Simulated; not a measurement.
# NH3F (doublet): trial inputs and their diagnosis at distance N1–H4 along a hydrogen transfer = 1.176 Å

2 inputs are run for NH3F (doublet) as typed; the log has to tell whether the result can be used and what must change.

Program: an electronic-structure code, Gaussian basis. Level of theory: the settings change from run to run. These are calculated values, not measurements.

### Step 1. The system

The geometry derives from fragments relaxed apart (PBE0/def2-TZVP) and kept rigid, so it is no stationary point. A hydrogen atom is moved between rigid fragments.

5 atoms, charge 0, spin multiplicity 2.

Atoms are counted from 1 here; the program's logs count them from 0.

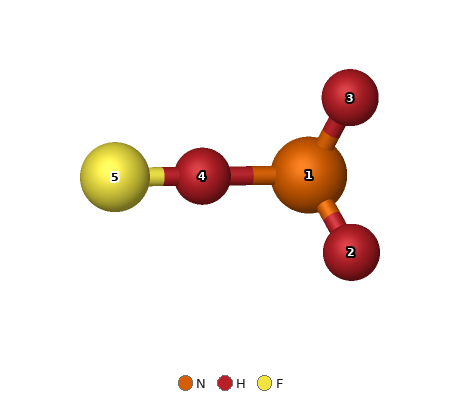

The geometry (nitrogen orange, hydrogen red, fluorine yellow); atoms are numbered from 1 in the order of the file.

### Step 2. Try 1

in.yaml

```yaml
crystal:
  periodic: [false, false, false]
  atoms:
    - {symbol: N, position_ang: [-1.145764, -0.015822, -0.024626]}
    - {symbol: H, position_ang: [-1.443044, 0.952012, -0.024625]}
    - {symbol: H, position_ang: [-1.443043, -0.418121, 0.855634]}
    - {symbol: H, position_ang: [0.030236, -0.015821, -0.024626]}
    - {symbol: F, position_ang: [0.996236, -0.015821, -0.024626]}
basis:
  gaussian: {orbitals: 6-31G}
magnetization: {spin_polarized: false, initial_magnetization: 1}
correlation: {method: sc_nevpt2, electrons: valence}
```

Launch:

```bash
$ dft run in.yaml --threads 1 --pin off --events-out ev --progress --plain --max-ram 2393MiB
```

The log of the run:

```text
Error: this correlation method needs an active space: name one as the reference
```

Run time: 0.03 s. Hardware: 1 thread of Arm Neoverse V2, shared host.

Diagnosis: The run was refused. This method needs an active space and has none. To mend it, add an active_space block.

### Step 3. Try 2

in.yaml

```yaml
crystal:
  periodic: [false, false, false]
  atoms:
    - {symbol: N, position_ang: [-1.145764, -0.015822, -0.024626]}
    - {symbol: H, position_ang: [-1.443044, 0.952012, -0.024625]}
    - {symbol: H, position_ang: [-1.443043, -0.418121, 0.855634]}
    - {symbol: H, position_ang: [0.030236, -0.015821, -0.024626]}
    - {symbol: F, position_ang: [0.996236, -0.015821, -0.024626]}
basis:
  gaussian: {orbitals: 6-31G, fitting: {mean_field: def2-universal-jkfit}, point_charges: [{charge: -1.00, position_ang: [4.174, 0.540, -0.092]}]}
magnetization: {spin_polarized: false, initial_magnetization: 1}
correlation: {method: fic_mrcisd_q, electrons: outside_noble_gas}
scf: {lower_state_search: off}
output: {forces: true}
```

Launched as before.

The log of the run:

```text
Error: this correlation method needs an active space: name one as the reference
```

Run time: 0.03 s. Hardware: 1 thread of Arm Neoverse V2, shared host.

What is wrong: The run was refused. This method needs an active space and has none. Fix: add an active_space block.

### Step 4. How the runs ended

| try | level | ended | cause | time |
| --- | --- | --- | --- | --- |
| 1 | 'sc_nevpt2'/6-31G | refused | this method needs an active space and has none | 0.03 s |
| 2 | 'fic_mrcisd_q'/6-31G | refused | this method needs an active space and has none | 0.03 s |

2 refused.
